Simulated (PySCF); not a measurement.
## Electronic structure of C3H9NOSi2 (SMILES O=CN[C@]1([SiH3])C[SiH2]1) in real space

```csv
atom,x (Å),y (Å),z (Å)
O,0.5713,-2.4630,-0.0939
C,1.4820,-1.6604,-0.2342
N,1.3063,-0.3495,-0.2092
C,0.0036,0.2009,0.0089
Si,-1.3824,-1.1156,-0.0659
C,-0.2212,1.5429,-0.6999
Si,-0.1016,1.7180,1.1651
H,2.5203,-1.9892,-0.3885
H,2.0821,0.2819,-0.3454
H,-1.5072,-1.8691,1.1727
H,-2.5640,-0.2092,-0.0545
H,-1.4802,-1.7829,-1.3581
H,0.5838,1.8769,-1.3443
H,-1.1802,1.6479,-1.1860
H,-1.2914,1.9669,1.9485
H,1.1712,2.2125,1.6732
```

Geometry: GFN2-xTB.

These are results of PySCF 2.14.0, CAM-B3LYP/def2-SVPD, SCF density, gas phase, not measurements.

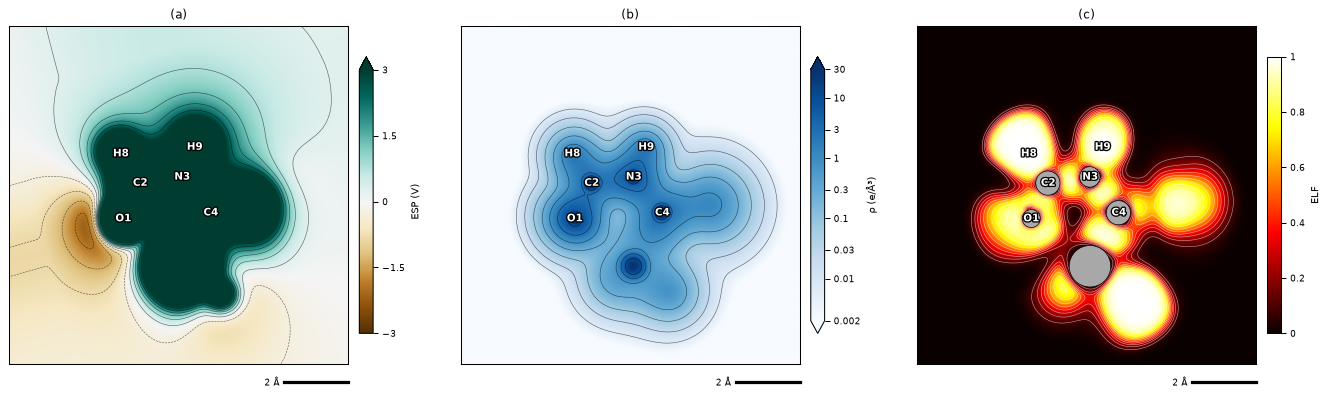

Figure 1. (a) electrostatic potential; (b) electron density; (c) ELF on the plane of atoms O1, C2 and N3. Grey discs cover the atomic cores in the ELF map.

### Describe what can be read from this map.

- The plane passes through O, C, N and H nuclei.
- C–O (1.22 Å): ρ at the midpoint is about 3.2 e/Å³; the ELF peaks at about 0.85 between the atoms: a short, multiple covalent bond.
- C–N (1.32 Å): the density is about 2.5 e/Å³ at the midpoint; the ELF peaks at about 0.95 between the atoms: a covalent bond.
- N–H (1.01 Å): ρ is about 2.9 e/Å³ halfway; the ELF climbs to about 1 towards the hydrogen, as it does in any bond to H; a covalent bond by its length.
- C–N (1.43 Å): ρ at the midpoint is about 2 e/Å³; the ELF peaks at about 0.95 between the atoms: localised, covalent bonding.
- C–H (1.10 Å): ρ is about 2 e/Å³ halfway; the ELF climbs to about 1 towards the hydrogen: a covalent bond by its length.
- The ELF also peaks beside O1, away from the bonds: lone-pair regions.
- In this plane, outside the dense part of the molecule, the potential is most negative (−2.2 V) near O1.

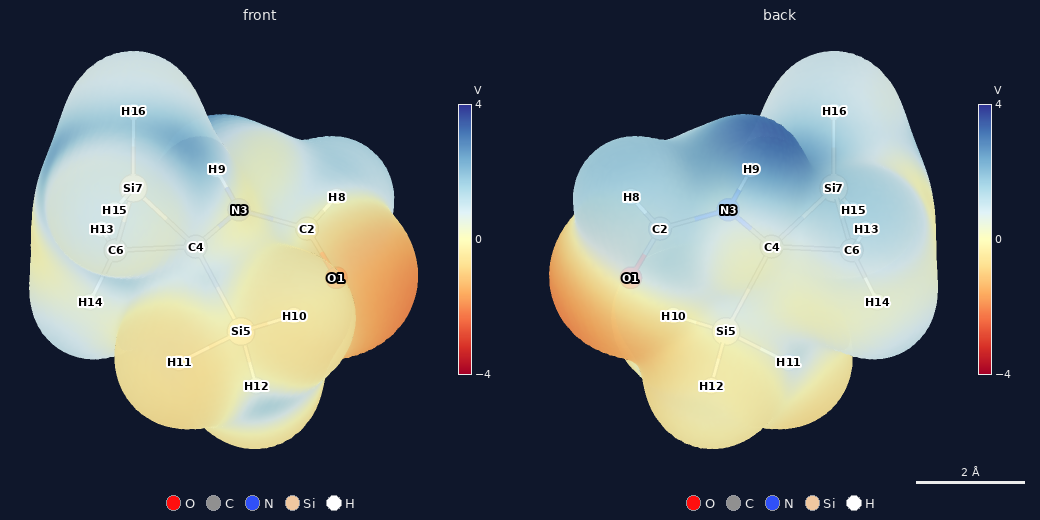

Figure 2. The molecular electrostatic potential painted on the density surface at 0.004 e/bohr³, seen from the front and from behind; red is negative and blue positive.

### Which sites attract a positive test charge, and which a negative one?

A positive charge is drawn to the negative regions and a negative charge to the positive ones. The most negative region (about −1.9 V) lies over O1, the most positive (about +3.3 V) over H9. O1 is a likely acceptor of a hydrogen bond.

### What dipole moment does the calculation give?

Its dipole moment is 4.53 D.

The TDDFT CAM-B3LYP/def2-SVPD run behind this (16 atoms in its input) took 2.4 min of wall time on one thread of AMD EPYC, with a peak memory of 1 GiB. The host was shared with other jobs.
